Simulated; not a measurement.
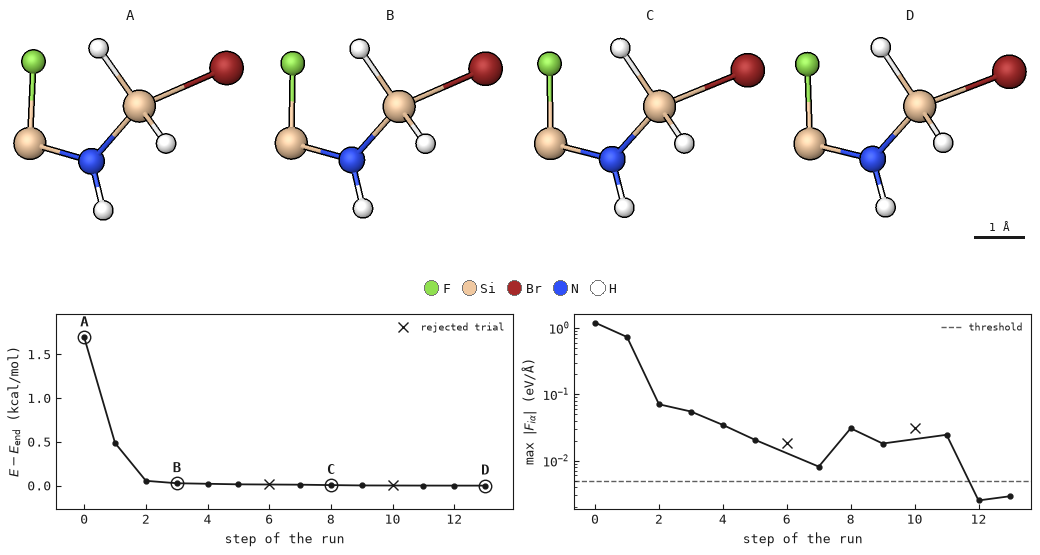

Frames of a relaxation of Si2NH3BrF, marked on the history of the run. A ball-and-stick model, seen from a free direction.

The start comes from PBE-D4/def2-SVP.

Level of theory: RKS PBE0-D4/def2-TZVP. (force threshold 0.005 eV/Å; at most 150 steps)

What happens along the run?

Answer. The F atom moves most after the best rigid fit: 0.14 Å. By element the largest moves are F 0.14 Å, Br 0.12 Å, H 0.10 Å, N 0.05 Å, Si 0.04 Å. Near-neighbour distances that change, for instance: F–Si 1.664 → 1.618 Å, N–Si 1.766 → 1.733 Å, Br–Si 2.247 → 2.224 Å, H–Si 1.499 → 1.480 Å. Among the angles between lasting bonds that change: Si–N–Si 128.8° → 131.4°, Si–N–H 115.8° → 113.8°. Over 11 accepted moves (13 points after the start) the energy falls by 1.69 kcal/mol. Largest force component: 1.2 eV/Å at the start, 0.0029 eV/Å at the end. The line search rejected the trial steps at points 6, 10 of the run, counted from 0. The run took 48 s on 4 threads of Arm Neoverse V2, on a shared host. From step 0 to 3: an H atom moves most (0.04 Å), energy −1.67 kcal/mol. From step 3 to 8: the F atom moves most (0.07 Å), energy −0.02 kcal/mol. From step 8 to 13: the F atom moves most (0.06 Å), energy −0.01 kcal/mol.

```tsv
step	E − E(0), kcal/mol	largest force component, eV/Å	note
0	0.00	1.2023	
1	-1.21	0.7308	
2	-1.64	0.0709	
3	-1.67	0.0551	
4	-1.67	0.0346	
5	-1.68	0.0207	
6	-1.68	0.0185	rejected
7	-1.68	0.0082	
8	-1.69	0.0308	
9	-1.69	0.0182	
10	-1.69	0.0310	rejected
11	-1.69	0.0246	
12	-1.69	0.0025	
13	-1.69	0.0029
```
